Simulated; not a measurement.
**1T-SnSe2 bilayer (AB) in a perpendicular field**

What dipole does a perpendicular field induce in the 1T-SnSe2 bilayer (AB), and does the gap follow? A positive field points along +c.

Main program and level: unnamed code; plane-wave DFT, PBE-D3(BJ), built-in PAW.

## 1. The starting structure

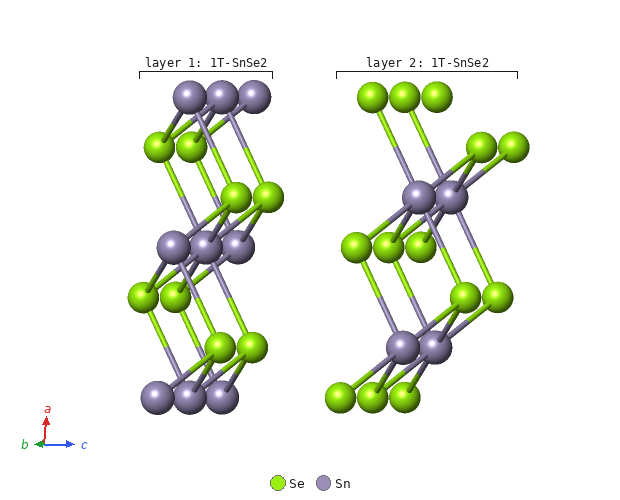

The cell as given, from the side, with the c axis across the page (selenium green, tin purple). 2×2×1 cells are drawn. Bonds to atoms that aren't drawn are left out. Some periodic images of atoms are drawn too.

The cell holds 6 atoms: 4 Se and 2 Sn. Its edges and angles: a = 3.870 Å, b = 3.870 Å, c = 45.621 Å, α = 90.0°, β = 90.0°, γ = 120.0°. Regions: layer 1: 1T-SnSe2, 3 atoms (2 Se and 1 Sn); layer 2: 1T-SnSe2, 3 atoms (2 Se and 1 Sn). Vacuum lies along c.

## 2. Relaxing the slab

The starting cell is a guess, so the in-plane lattice and the atoms are relaxed first, with the slab cut off from its images along the normal.

The input, input.yaml:

```yaml
crystal:
  lattice:
    - [3.87, 0.0, 0.0]
    - [-1.935, 3.3515183126, 0.0]
    - [0.0, 0.0, 45.6209780866]
  atoms:
    - { symbol: Se, position: [0.6666666667, 0.3333333333, 0.4197630301] }
    - { symbol: Sn, position: [0.0, 0.0, 0.4428937162] }
    - { symbol: Se, position: [0.3333333333, 0.6666666667, 0.4660244022] }
    - { symbol: Se, position: [0.0, 0.0, 0.5339755978] }
    - { symbol: Sn, position: [0.3333333333, 0.6666666667, 0.5571062838] }
    - { symbol: Se, position: [0.6666666667, 0.3333333333, 0.5802369699] }
  periodic: [true, true, false]
kpoints:
  mp_grid: { grid: [12, 12, 1] }
hamiltonian:
  xc: pbe
  dispersion: d3bj
scf:
  occupations: { method: fermi_dirac, width: 0.05 }
  convergence: { dr2_threshold: 1.0e-09 }
relax:
  f_tol: 0.004
  max_steps: 90
  cell: {}
output:
  write_potential: true
  write_density: true
  volumetric_format: npy
```

On the command line:

```sh
$ dft run input.yaml --threads 4 --pin off --max-ram 8192MiB --backend cpu --events-out ev --progress --plain --runs-dir out
```

Numbers of over 12 decimals in the logs are rounded to 6 here.

What it wrote:

```text
Warning: relax.cell: scf.convergence.dr2_threshold = 1e-9 eV is looser than the 1.99989145901e-10 eV advised for a relaxation that steers and ends on the stress (1e-10 eV for each atom of the cell: 6, times the square of relax.cell.stress_2d_tol = 0.05 N/m over 17.3 Å (the atoms' height at the walk's start and 5 Å past either face), 2.887e-2 GPa, over a crystal's default 0.05). What an SCF threshold leaves in a stress goes as its square root, and in the free energy as the threshold itself, and one threshold admits the most on a small cell: [figures from the program's tests cut] Set scf.convergence.dr2_threshold to 1.99989145901e-10 eV or tighter. [rest of the remark cut]
Engine: dft, aarch64-unknown-linux-gnu
Pseudopotentials: kind: paw
Pseudopotential: Se, paw, valence charge 16, recommended cutoff 420 eV (normal), Se.paw
Pseudopotential: Sn, paw, valence charge 14, recommended cutoff 420 eV (normal), Sn.paw
Functional definition: PBE
  parameter kappa = 0.804
  parameter beta = 0.066725
  exchange = pbe_x(kappa = kappa, mu = beta*pi^2/3)
  correlation = pbe_c(beta = beta)
Crystal: 6 atoms, lattice volume = 591.721 Å³
Basis set: ecut = 420 eV, 11673 PW (Γ), exchange–correlation on 54×54×640 points (8 copies of the dense FFT grid, shifted against one another)
Bands: 56, of which v1, the nominal top of the filled ones, is band 46 counted from 1 (45 counted from 0)
Symmetry: 12 space group operations
Space group: P-3m1 (ITA 164), of the structure as read, at distance tolerance 8.4e-5 Å
k-points: 19 of 144
Non-local potential: Se, projectors of the file, l = 0: 2, l = 1: 2, l = 2: 3, l = 3: 1
Non-local potential: Sn, projectors of the file, l = 0: 2, l = 1: 2, l = 2: 2, l = 3: 2
PAW form: soft (Blöchl's): semilocal exchange-correlation on the pseudo side does not see the compensation charge
PAW one-centre angular grid: Se, 590 points (default); XC on 64 Gauss nodes
PAW one-centre angular grid: Sn, 590 points (default); XC on 64 Gauss nodes
Initial density: superposition of atomic densities (neutral atoms: chi_scale 0, normalization atom), corrected by the library's trained network
Initial wavefunctions: pseudopotential atomic-orbital guess
Functional: x = pbe(κ = 0.804, μ = 0.219515), c = pbe(β = 0.066725)
SCF iter   1: F=—  HF=-33923.037990 eV  |F-HF|=—  |Δ(HF+E_count)|=         —  Δρ=1.96e-3  dr2=6.29e-2  ethr=1.77e-3  ⟨swp⟩=14.9  Hψ=6632  notcnv=0  defer=24
preconditioner: auto → Resta (q_TF=auto, 2.001 Å⁻¹)  ε∞=1.4  [insulator: Δε(μ)=0.462 eV  Ē_g=17.066 eV  σ=0.050 eV  W_gap=0.95  n_scr=94 (ndim 8)  ℏωp=11.0 eV  f_vac=0.760  D(μ)=0.03/eV (n_scr^D=0)  ε∞_Penn≈1.4  vacuum switching on, ρ_ref=2.1e-2 e/Å³]
SCF iter   2: F=—  HF=-33923.033537 eV  |F-HF|=—  |Δ(HF+E_count)|=   4.45e-3  Δρ=1.17e-3  dr2=6.62e-2  ethr=6.84e-5  ⟨swp⟩=4.7  Hψ=2616  notcnv=0  defer=80
SCF iter   3: F=—  HF=-33923.025241 eV  |F-HF|=—  |Δ(HF+E_count)|=   8.30e-3  Δρ=5.24e-4  dr2=8.98e-3  ethr=6.84e-5  ⟨swp⟩=3.5  Hψ=1425  notcnv=0  defer=80
SCF iter   4: F=—  HF=-33923.024459 eV  |F-HF|=—  |Δ(HF+E_count)|=   7.82e-4  Δρ=2.21e-4  dr2=5.93e-4  ethr=9.76e-6  ⟨swp⟩=3.0  Hψ=1382  notcnv=0  defer=80
SCF iter   5: F=—  HF=-33923.024524 eV  |F-HF|=—  |Δ(HF+E_count)|=   6.47e-5  Δρ=6.43e-5  dr2=1.19e-5  ethr=6.44e-7  ⟨swp⟩=3.4  Hψ=1932  notcnv=0  defer=80
SCF iter   6: F=—  HF=-33923.024535 eV  |F-HF|=—  |Δ(HF+E_count)|=   1.12e-5  Δρ=1.69e-5  dr2=1.15e-6  ethr=1.29e-8  ⟨swp⟩=3.2  Hψ=2173  notcnv=0  defer=80
SCF iter   7: F=—  HF=-33923.024589 eV  |F-HF|=—  |Δ(HF+E_count)|=   5.44e-5  Δρ=4.40e-6  dr2=1.09e-7  ethr=1.25e-9  ⟨swp⟩=3.0  Hψ=2359  notcnv=0  defer=80
SCF iter   8: F=—  HF=-33923.024589 eV  |F-HF|=—  |Δ(HF+E_count)|=   1.75e-9  Δρ=1.01e-6  dr2=6.22e-9  ethr=1.19e-10  ⟨swp⟩=3.5  Hψ=2221  notcnv=0  defer=80
SCF iter   9: F=-33923.024589 eV  HF=-33923.024589 eV  |F-HF|=5.60e-9  |Δ(HF+E_count)|=   4.67e-9  Δρ=3.13e-7  dr2=4.81e-10  ethr=1.09e-12  ⟨swp⟩=13.1  Hψ=8122  notcnv=0
SCF 1 converged in 9 iterations: F = -33923.024589 eV  dr2 = 4.81e-10
  greatest PAW one-centre occupation: 1.000 electrons in one spin orbital (limit 2), on the Se atom at site 3 (counted from 0), in its partial waves of l = 2
relax step   1: F+E_penalty+E_count = -33923.02458918 eV  Δ(F+E_penalty+E_count) = +0.000e0 eV  max|allowed force component| = 5.183e0 eV/Å  Δτ_max = 0.0000 Å  P = +35.750 N/m  Ω = 591.721 Å³  fix = [c, alpha, beta]  reactions: c +0.000 N/m  (9 SCF iters, accepted)
Crystal: 6 atoms, lattice volume = 608.489 Å³
Basis set: ecut = 420 eV, 12057 PW (Γ), exchange–correlation on 54×54×640 points (8 copies of the dense FFT grid, shifted against one another)
Initial density: handed on by an earlier stage of this run
Initial wavefunctions: those handed on with the density
iter 1 solved again at ethr=1.50e-4 eV; its pass at ethr=3.10e-3 eV (dr2=1.38e-1 eV) is discarded
SCF iter   1: F=—  HF=-33926.646373 eV  |F-HF|=—  |Δ(HF+E_count)|=         —  Δρ=4.67e-3  dr2=1.37e-1  ethr=1.50e-4  ⟨swp⟩=4.5  Hψ=6517  notcnv=0
preconditioner: auto → Resta (q_TF=auto, 1.991 Å⁻¹)  ε∞=1.4  [insulator: Δε(μ)=0.476 eV  Ē_g=16.542 eV  σ=0.050 eV  W_gap=0.96  n_scr=94 (ndim 8)  ℏωp=10.9 eV  f_vac=0.753  D(μ)=0.02/eV (n_scr^D=0)  ε∞_Penn≈1.4  vacuum switching on, ρ_ref=2.0e-2 e/Å³]
SCF iter   2: F=—  HF=-33926.617463 eV  |F-HF|=—  |Δ(HF+E_count)|=   2.89e-2  Δρ=2.23e-3  dr2=3.60e-2  ethr=1.49e-4  ⟨swp⟩=4.8  Hψ=2284  notcnv=0  defer=8
SCF iter   3: F=—  HF=-33926.621641 eV  |F-HF|=—  |Δ(HF+E_count)|=   4.18e-3  Δρ=1.42e-3  dr2=6.83e-2  ethr=3.91e-5  ⟨swp⟩=4.4  Hψ=2118  notcnv=0  defer=8
SCF iter   4: F=—  HF=-33926.613160 eV  |F-HF|=—  |Δ(HF+E_count)|=   8.48e-3  Δρ=6.11e-4  dr2=2.48e-3  ethr=3.91e-5  ⟨swp⟩=3.3  Hψ=1623  notcnv=0  defer=27
SCF iter   5: F=—  HF=-33926.613502 eV  |F-HF|=—  |Δ(HF+E_count)|=   3.42e-4  Δρ=1.76e-4  dr2=1.41e-4  ethr=2.70e-6  ⟨swp⟩=2.8  Hψ=1869  notcnv=0  defer=30
SCF iter   6: F=—  HF=-33926.613551 eV  |F-HF|=—  |Δ(HF+E_count)|=   4.98e-5  Δρ=5.22e-5  dr2=1.55e-5  ethr=1.53e-7  ⟨swp⟩=3.1  Hψ=1930  notcnv=0  defer=30
SCF iter   7: F=—  HF=-33926.613566 eV  |F-HF|=—  |Δ(HF+E_count)|=   1.45e-5  Δρ=1.05e-5  dr2=6.96e-7  ethr=1.68e-8  ⟨swp⟩=2.9  Hψ=1746  notcnv=0  defer=30
SCF iter   8: F=—  HF=-33926.613612 eV  |F-HF|=—  |Δ(HF+E_count)|=   4.60e-5  Δρ=3.30e-6  dr2=5.18e-8  ethr=7.56e-10  ⟨swp⟩=3.0  Hψ=2029  notcnv=0  defer=30
SCF iter   9: F=—  HF=-33926.613612 eV  |F-HF|=—  |Δ(HF+E_count)|=   2.74e-8  Δρ=1.04e-6  dr2=5.99e-9  ethr=5.63e-11  ⟨swp⟩=3.1  Hψ=2083  notcnv=0  defer=30
[...]
SCF iter   9: F=-33927.927326 eV  HF=-33927.927326 eV  |F-HF|=3.18e-9  |Δ(HF+E_count)|=   9.01e-9  Δρ=2.62e-7  dr2=3.81e-10  ethr=1.09e-12  ⟨swp⟩=12.1  Hψ=7399  notcnv=0
SCF 3 converged in 9 iterations: F = -33927.927326 eV  dr2 = 3.81e-10
relax step   3: F+E_penalty+E_count = -33927.92732609 eV  Δ(F+E_penalty+E_count) = -1.314e0 eV  max|allowed force component| = 1.281e0 eV/Å  Δτ_max = 0.1945 Å  P = +3.289 N/m  Ω = 607.175 Å³  energy of the carried Pulay correction = -1.589e-3 eV  fix = [c, alpha, beta]  reactions: c +0.000 N/m  (9 SCF iters, accepted)
[...]
relax step   4: F+E_penalty+E_count = -33928.29322124 eV  Δ(F+E_penalty+E_count) = -3.659e-1 eV  max|allowed force component| = 4.426e-1 eV/Å  Δτ_max = 0.1942 Å  P = -0.141 N/m  Ω = 603.488 Å³  energy of the carried Pulay correction = -1.214e-3 eV  fix = [c, alpha, beta]  reactions: c -0.000 N/m  (9 SCF iters, accepted)
[...]
relax step   5: F+E_penalty+E_count = -33928.44198450 eV  Δ(F+E_penalty+E_count) = -1.488e-1 eV  max|allowed force component| = 1.146e-1 eV/Å  Δτ_max = 0.2000 Å  P = -1.130 N/m  Ω = 595.854 Å³  energy of the carried Pulay correction = -4.290e-4 eV  fix = [c, alpha, beta]  reactions: c -0.000 N/m  (10 SCF iters, accepted)
[...]
relax step   6: F+E_penalty+E_count = -33928.49515409 eV  Δ(F+E_penalty+E_count) = -5.317e-2 eV  max|allowed force component| = 1.280e-1 eV/Å  Δτ_max = 0.1541 Å  P = -0.542 N/m  Ω = 584.194 Å³  energy of the carried Pulay correction = +7.891e-4 eV  fix = [c, alpha, beta]  reactions: c -0.000 N/m  (9 SCF iters, accepted)
[...]
relax step   7: F+E_penalty+E_count = -33928.50636750 eV  Δ(F+E_penalty+E_count) = -1.121e-2 eV  max|allowed force component| = 7.074e-2 eV/Å  Δτ_max = 0.1133 Å  P = -0.162 N/m  Ω = 581.755 Å³  energy of the carried Pulay correction = +1.047e-3 eV  fix = [c, alpha, beta]  reactions: c -0.000 N/m  (9 SCF iters, accepted)
[...]
relax step   8: F+E_penalty+E_count = -33928.50807219 eV  Δ(F+E_penalty+E_count) = -1.705e-3 eV  max|allowed force component| = 3.055e-3 eV/Å  Δτ_max = 0.0154 Å  P = +0.019 N/m  Ω = 578.922 Å³  energy of the carried Pulay correction = +1.348e-3 eV  fix = [c, alpha, beta]  reactions: c +0.000 N/m  (9 SCF iters, accepted)
Initial wavefunctions: pseudopotential atomic-orbital guess (no wavefunctions were taken with the density)
iter 1 solved again at ethr=3.77e-7 eV; its pass at ethr=3.10e-3 eV (dr2=3.47e-4 eV) is discarded
SCF iter   1: F=—  HF=-33928.507329 eV  |F-HF|=—  |Δ(HF+E_count)|=         —  Δρ=1.10e-5  dr2=1.37e-7  ethr=3.77e-7  ⟨swp⟩=5.8  Hψ=9693  notcnv=0
eigensolver tolerance schedule: the retry pair's looser diagonalisation over-reported the residual by 2525.01 of it (diagonalisation noise at 0.44 of the residual, at the tolerance the schedule requests for it); recorded, not acted on — ethr = c·dr2/N_el stays at c = 1.0e-1
preconditioner: auto → Resta (q_TF=auto, 2.008 Å⁻¹)  ε∞=1.8  [insulator: Δε(μ)=0.480 eV  Ē_g=9.715 eV  σ=0.050 eV  W_gap=0.98  n_scr=82 (ndim 8)  ℏωp=8.7 eV  f_vac=0.718  D(μ)=0.03/eV (n_scr^D=0)  ε∞_Penn≈1.8  vacuum switching on, ρ_ref=6.8e-3 e/Å³]
SCF iter   2: F=—  HF=-33928.507359 eV  |F-HF|=—  |Δ(HF+E_count)|=   2.97e-5  Δρ=5.61e-6  dr2=5.73e-8  ethr=1.49e-10  ⟨swp⟩=5.4  Hψ=3443  notcnv=0
SCF iter   3: F=—  HF=-33928.507359 eV  |F-HF|=—  |Δ(HF+E_count)|=   6.94e-8  Δρ=2.43e-6  dr2=2.44e-8  ethr=6.23e-11  ⟨swp⟩=2.5  Hψ=1613  notcnv=0
SCF iter   4: F=—  HF=-33928.507359 eV  |F-HF|=—  |Δ(HF+E_count)|=   1.44e-8  Δρ=1.03e-6  dr2=2.83e-8  ethr=2.66e-11  ⟨swp⟩=2.9  Hψ=1480  notcnv=0
SCF iter   5: F=—  HF=-33928.507359 eV  |F-HF|=—  |Δ(HF+E_count)|=   1.46e-9  Δρ=5.55e-7  dr2=2.93e-9  ethr=2.66e-11  ⟨swp⟩=2.2  Hψ=1285  notcnv=0
SCF iter   6: F=-33928.507359 eV  HF=-33928.507359 eV  |F-HF|=2.11e-10  |Δ(HF+E_count)|=  2.26e-10  Δρ=1.51e-7  dr2=1.38e-10  ethr=1.09e-12  ⟨swp⟩=12.6  Hψ=7858  notcnv=0
SCF 9 converged in 6 iterations: F = -33928.507359 eV  dr2 = 1.38e-10
relax step   9: F+E_penalty+E_count = -33928.50735907 eV  Δ(F+E_penalty+E_count) = +7.131e-4 eV  max|allowed force component| = 2.817e-3 eV/Å  Δτ_max = 0.0000 Å  P = -0.017 N/m  Ω = 578.922 Å³  fix = [c, alpha, beta]  reactions: c -0.000 N/m  stress off target by 1.75e-2 N/m on what of the cell is left free  SCF on the basis re-selected at this cell (its energy is not comparable with the rows above)  (6 SCF iters)
basis re-selected at this cell: Δ(F+E_penalty+E_count) = +7.131e-4 eV, ΔP = -0.037 N/m vs the last step (what re-selecting the basis moved, of the pressure what is left beyond the Pulay correction that the steps carried, after the strain that the cell walked since its last selection, with what the two solves' SCF thresholds leave and, on support functions, any second-order correction that the steps lacked; it is no m [...]
SCF converged after 6 iterations
Free energy (F): -33928.507359 eV
Harris-Foulkes:  -33928.507359 eV  (|F-HF|=2.11e-10)
Internal energy: -33928.506861 eV  (E = F + TS)
E sigma→0 (E₀):  -33928.507110 eV
Entropy (-TS):   -0.000498 eV (-0.083 meV/atom)
Fermi energy:    -5.665897 eV
--- Per-component energies (eV) ---
  E_band       = -2999.887594
  E_kinetic    = 848.267860
  E_local      = -462775.206112  (includes V_loc(G=0)·N_el)
  E_nonlocal   = -2444.808878
  E_hartree    = 230901.651154
  E_xc         = -1178.758039
  E_vxc        = -581.405790  (∫ρ·V_xc dr)
  E_paw        = -15927.617662  (= ΣΔE_a)
  E_vpaw       = 149.969242  (= ΣTr[D̂ρ^β])
  E_aug_tail   = -0.002442  (compensation charges beyond the density's cutoff)
  E_ewald      = 216649.768867
  E_disp       = -1.801608  (pairwise vdW)
  E_smearing   = -0.000498  (= −TS)
  E_closure    = -0.000000  (closes the sum)
  Σ components = -33928.507359   (vs F -33928.507359, Δ=0.00e0)
--- Forces (eV/Å), atoms counted from 1 ---
  atom   1  Se    -0.00000000    -0.00000000    -0.00088067
  atom   2  Sn    -0.00000000    -0.00000000     0.00167475
  atom   3  Se     0.00000000     0.00000000    -0.00281678
  atom   4  Se    -0.00000000    -0.00000000     0.00281678
  atom   5  Sn     0.00000000     0.00000000    -0.00167475
  atom   6  Se     0.00000000     0.00000000     0.00088067
  max |Σ_I F_I| component: 6.51e-19 eV/Å
--- 2D stress c σ (N/m, compression-positive) ---
       -0.017498      -0.000000      -0.000000
       -0.000000      -0.017498      -0.000000
       -0.000000      -0.000000      -0.000000
  P = ½ c Tr σ = -0.0175 N/m
--- Band table (eV; the first three rows and the last of 19) ---
  k-point 0: bands = [... 42 lower, -6.1097, -6.1097, -6.0303, -6.0303, -4.6432, -3.8311, -2.8567, -2.8287, ... 6 higher]
  k-point 1: bands = [... 42 lower, -6.4489, -6.3060, -6.0591, -5.9580, -4.1671, -3.6354, -2.4456, -2.3915, ... 6 higher]
  k-point 2: bands = [... 42 lower, -7.0733, -6.3762, -6.0808, -5.9437, -3.7733, -3.7031, -2.2287, -1.8561, ... 6 higher]
  k-point 18: bands = [... 42 lower, -7.0246, -6.9253, -6.9253, -6.7251, -4.1446, -4.1446, -1.2347, -0.7935, ... 6 higher]
  the weakly bound empty levels are not read free of the cell's end (no_gap_told)
--- Relaxed structure (8 steps of the walk, 8 accepted, 1 SCFs on fresh bases) ---
  F+E_penalty+E_count = -33928.50735907 eV   max|allowed force component| = 2.817e-3 eV/Å   (the final SCF, on the basis selected at the relaxed cell)
  cell:  # Å, volume = 578.9221 Å³
    - [3.827917, 0, 0]
    - [-1.913958, 3.315073, 0]
    - [0, 0, 45.6209780866]
  atoms:
    - { symbol: Se, position: [0.666667, 0.333333, 0.396748] }
    - { symbol: Sn, position: [-2.8028405601229123e-18, -5.605681120245859e-18, 0.431766] }
    - { symbol: Se, position: [0.333333, 0.666667, 0.466766] }
    - { symbol: Se, position: [-1.8683497884536114e-19, -3.7366995769074e-19, 0.533234] }
    - { symbol: Sn, position: [0.333333, 0.666667, 0.568234] }
    - { symbol: Se, position: [0.666667, 0.333333, 0.603252] }
```

It took 96 s on 4 threads of Arm Neoverse V1, shared host; peak memory 1.5 GiB; 6.2 min of CPU time.

The steps of the relaxation:

```csv
step,energy less that of the first step (eV),largest force component (eV/Å),volume (Å³)
1,0.0000,5.1834,591.72
2,-3.5890,2.8313,608.49
3,-4.9027,1.2807,607.17
4,-5.2686,0.4426,603.49
5,-5.4174,0.1146,595.85
6,-5.4706,0.1280,584.19
7,-5.4818,0.0707,581.76
8,-5.4835,0.0031,578.92
9*,-5.4828,0.0028,578.92
```

Relaxation steps marked * repeat the geometry before them on a plane-wave basis chosen anew for their cell, so energy and pressure can jump there.

Forces are held to the 12 operations that the run works with; a distortion that breaks them can't arise in this run.

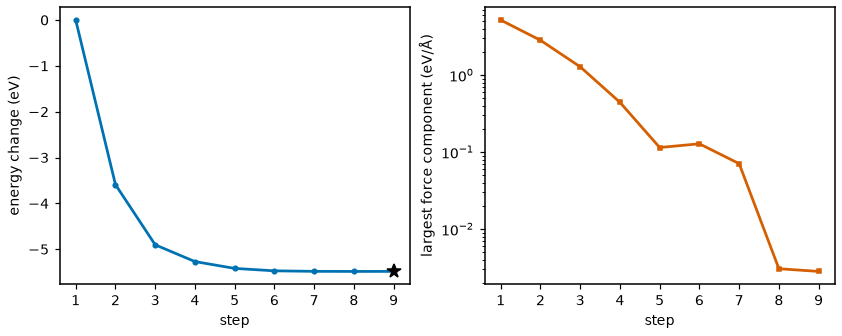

Energy and largest force along the relaxation. Stars mark steps on a basis chosen anew.

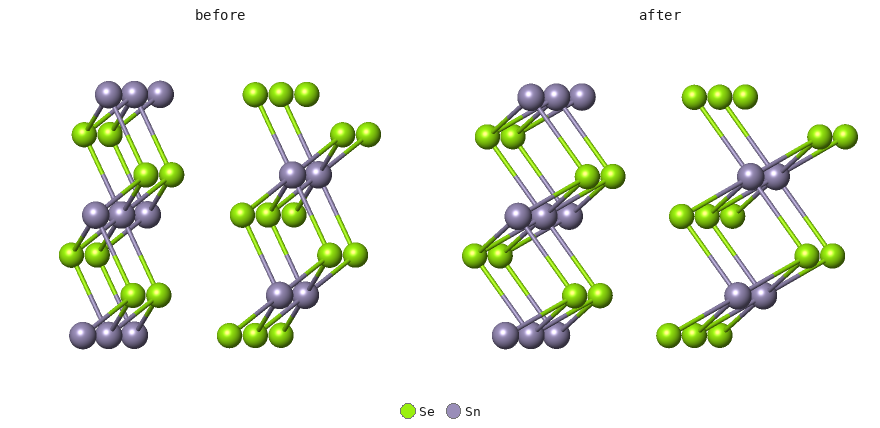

Before and after, at one scale. Bonds to atoms that aren't drawn are left out.

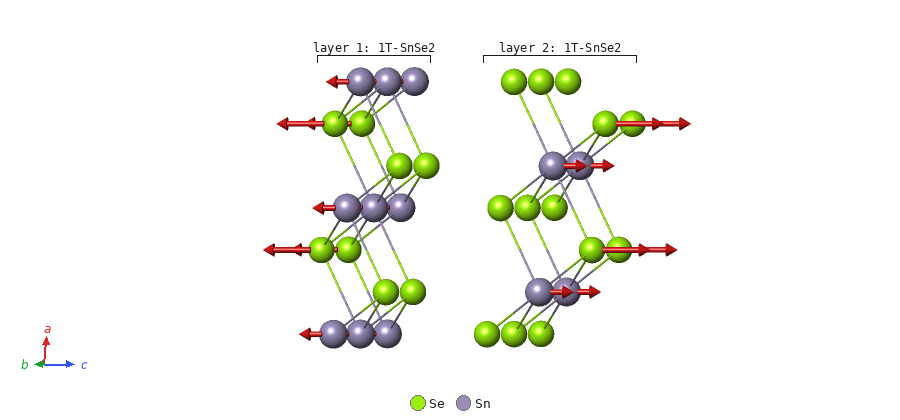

Displacements in the relaxation, exaggerated, measured against the changing cell; the longest in the cell stands for 1.05 Å. Bonds to atoms that aren't drawn are left out. 2×2×1 cells are drawn. Some periodic images of atoms are drawn too.

```csv
cell as run,before,after,change
a (Å),3.870,3.828,-1.1 %
b (Å),3.870,3.828,-1.1 %
```

The atoms that moved most (Å, along periodic axes as changes of fractional coordinates times the final cell, across vacuum about the mean position):

```csv
atom,dx,dy,dz,length
Se1,0.000,0.000,-1.050,1.050
Se6,0.000,0.000,1.050,1.050
Sn5,0.000,0.000,0.508,0.508
Sn2,0.000,0.000,-0.508,0.508
Se4,0.000,0.000,-0.034,0.034
Se3,0.000,0.000,0.034,0.034
```

Final coordinates:

```cif
data_structure
_symmetry_space_group_name_H-M 'P 1'
_symmetry_Int_Tables_number 1
_cell_length_a 3.8279
_cell_length_b 3.8279
_cell_length_c 45.6210
_cell_angle_alpha 90.000
_cell_angle_beta 90.000
_cell_angle_gamma 120.000
_cell_volume 578.92
loop_
_atom_site_label
_atom_site_type_symbol
_atom_site_fract_x
_atom_site_fract_y
_atom_site_fract_z
_atom_site_occupancy
Se1 Se 0.66667 0.33333 0.39675 1
Sn2 Sn 0.00000 0.00000 0.43177 1
Se3 Se 0.33333 0.66667 0.46677 1
Se4 Se 0.00000 0.00000 0.53323 1
Sn5 Sn 0.33333 0.66667 0.56823 1
Se6 Se 0.66667 0.33333 0.60325 1
```

Numbers from this step:

```yaml
energy_at_zero_smearing: -33928.5071 eV
```

The lattice constant a goes from 3.870 to 3.828 Å.

(Part 1 of 3 ends here.)

[Logs are printed without paths, hosts, clocks, repeated set-up lines and the standing remarks that a program may print on its own settings, such as how far it seeks lower states.]

[Hosts, paths, dates, database ids (printed as entryN), source tags and the programs' standing remarks are cut or masked in the printed files.]

[Maps of the electrostatic potential energy from the program leave out the sawtooth potential of an applied field or a dipole correction, so their vacuum need not be flat; planar profiles and work functions include it.]
